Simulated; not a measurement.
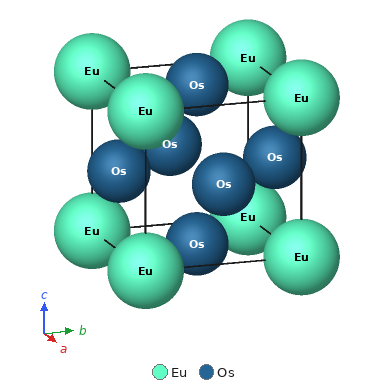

An orthographic spheres-only view of the structure, slightly off an axis. Lines trace the edges of the conventional unit cell.

EuOs3, Cu₃Au (L1₂) type, space group Pm-3m (No. 221), a = 4.063 Å, b = 4.063 Å, c = 4.063 Å, α = 90.00°, β = 90.00°, γ = 90.00°. The initial geometry was a structure type filled with these elements by a generator (whether the compound takes this form wasn't checked). The cell was then set to another volume. It was the input of a calculation with the program.

This one geometry was computed with an electronic-structure code (DFT, plane waves, PAW) at five levels of theory: PBE, r2SCAN, PBEsol, LDA and PBE with spin-orbit coupling.

Q: Which level gives the highest pressure at this volume, and what does that say about its equilibrium volume?

A: Highest: PBE with spin-orbit coupling (0.8 GPa), which points to the largest equilibrium volume. Lowest, with the smallest volume: LDA (-13.1 GPa). Levels within 0.5 GPa of each other can't be told apart.

Q: How does the band gap change with the level of theory?

A: All levels give a metal.

Q: Collect the results in a table.

A:
| level | cutoff (eV) | k-mesh of the run's cell | gap (eV) | pressure (GPa) | absolute moment (μB/atom) |
| --- | --- | --- | --- | --- | --- |
| PBE | 420 | 8×8×8 | metal | 0.0 | 1.77 |
| r2SCAN | 500 | 8×8×8 | metal | -2.5 | 1.97 |
| PBEsol | 420 | 8×8×8 | metal | -8.6 | 1.76 |
| LDA | 420 | 8×8×8 | metal | -13.1 | 1.74 |
| PBE with spin-orbit coupling | 420 | 8×8×8 | metal | 0.8 | 1.74 |

Gaps are taken on the k-mesh, the band path or extra points of each run.

Wall time of the runs with 4 atoms in the input: PBEsol single point, 14 s; LDA single point, 16 s; PBE single point, 20 s; r2SCAN single point, 94 s; PBE single point with spin-orbit coupling, 5 min. They ran on 2 threads of Arm Neoverse N1. Launch command: `dft run input.yaml --threads 2 --pin off --max-ram 2662MiB --backend cpu --events-out ev --progress --plain --runs-dir out`. This isn't a like-for-like benchmark. The hosts were shared with other jobs. The program was a development build.
